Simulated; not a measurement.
**Cs3Rh: one candidate structure**

Aim: relax Cs3Rh from this start, A15 type (Pm-3n, No. 223), and see where it ends.

Method: DFT PBE, scalar-relativistic, plane waves, PAW.

2 further runs of the same task are left out: 2 that didn't finish.

### Step 1. The structure to begin with

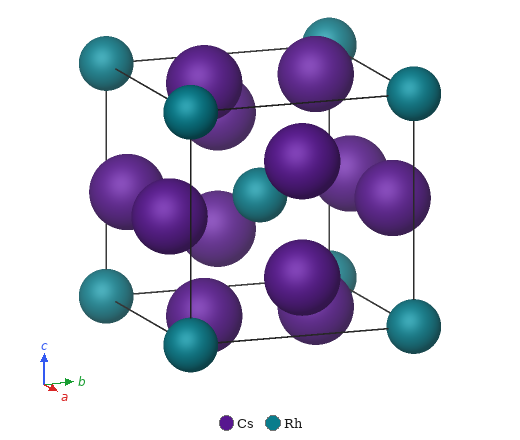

Start, viewed slightly off an axis; caesium purple, rhodium blue. Atoms on the faces are drawn again on the opposite ones.

As a file:

```
CELL_PARAMETERS angstrom
6.76256 0.00000 0.00000
0.00000 6.76256 0.00000
0.00000 0.00000 6.76256
ATOMIC_POSITIONS crystal
Cs 0.00000 0.50000 0.25000
Cs 0.00000 0.50000 0.75000
Cs 0.25000 0.00000 0.50000
Cs 0.75000 0.00000 0.50000
Cs 0.50000 0.75000 0.00000
Cs 0.50000 0.25000 0.00000
Rh 0.00000 0.00000 0.00000
Rh 0.50000 0.50000 0.50000
```

This is candidate A: A15 type (Pm-3n, No. 223).

### Step 2. Quick check of gap, pressure and forces (candidate A)

Input file input.yaml:

```yaml
crystal:
  lattice:
    - [6.7625566813, 0.0, 0.0]
    - [0.0, 6.7625566813, 0.0]
    - [0.0, 0.0, 6.7625566813]
  atoms:
    - { symbol: Cs, position: [0.0, 0.5, 0.25] }
    - { symbol: Cs, position: [0.0, 0.5, 0.75] }
    - { symbol: Cs, position: [0.25, 0.0, 0.5] }
    - { symbol: Cs, position: [0.75, 0.0, 0.5] }
    - { symbol: Cs, position: [0.5, 0.75, 0.0] }
    - { symbol: Cs, position: [0.5, 0.25, 0.0] }
    - { symbol: Rh, position: [0.0, 0.0, 0.0] }
    - { symbol: Rh, position: [0.5, 0.5, 0.5] }
basis:
  ecutwfc: 420
kpoints:
  mp_grid: { grid: [4, 4, 4] }
hamiltonian:
  xc: pbe
scf:
  occupations: { method: gaussian, width: 0.1 }
  lower_state_search: "off"
output:
  forces: true
  stress: true
  eigenvalues: true
```

Launch:

```sh
$ dft run input.yaml --threads 1 --pin off --max-ram 2560MiB --backend cpu --events-out ev --progress --plain --runs-dir out
```

Output, shortened:

```text
Warning: RAYON_NUM_THREADS=1 ignored (pool sized by the plan → 1); use --threads N
[...]
Pseudopotentials: kind: paw
Pseudopotential: Cs, paw, valence charge 9, recommended cutoff 420 eV (normal), Cs.paw
Pseudopotential: Rh, paw, valence charge 17, recommended cutoff 420 eV (normal), Rh.paw
Functional definition: PBE
[...]
Crystal: 8 atoms, lattice volume = 309.266 Å³
Basis set: ecut = 420 eV, 6031 PW (Γ), exchange–correlation on 96×96×96 points (8 copies of the dense FFT grid, shifted against one another)
Bands: 53, of which v1, the nominal top of the filled ones, is band 44 counted from 1 (43 counted from 0)
Symmetry: 48 space group operations
Space group: Pm-3n (ITA 223), of the structure as read, at distance tolerance 6.8e-5 Å
[...]
Entropy (-TS):   -0.004991 eV (-0.624 meV/atom)
Fermi energy:    8.582154 eV
[...]
--- Forces (eV/Å), atoms counted from 1 ---
  atom   1  Cs     0.00000000    -0.00000000     0.00000000
  atom   2  Cs    -0.00000000    -0.00000000    -0.00000000
  atom   3  Cs     0.00000000     0.00000000     0.00000000
  atom   4  Cs     0.00000000    -0.00000000     0.00000000
  atom   5  Cs    -0.00000000    -0.00000000     0.00000000
  atom   6  Cs     0.00000000    -0.00000000     0.00000000
  atom   7  Rh     0.00000000     0.00000000    -0.00000000
  atom   8  Rh     0.00000000     0.00000000     0.00000000
[...]
--- Stress (GPa, compression-positive) ---
        1.548193      -0.000000       0.000000
       -0.000000       1.548193       0.000000
        0.000000       0.000000       1.548193
  P = ⅓ Tr σ = 1.5482 GPa (15.482 kbar)
--- Band table (eV; the first three rows and the last of 10) ---
[...]
```

It took 11 s on 1 thread of Arm Neoverse V2, shared host; peak memory 0.54 GiB.

The probe gives pressure 1.5 GPa, largest force 0.00 eV/Å, gap on this mesh 0.22 eV. The gap decides the next run's mesh: 6×6×6 points and a smearing of 0.01 eV.

(Continued in part 2 of 4.)
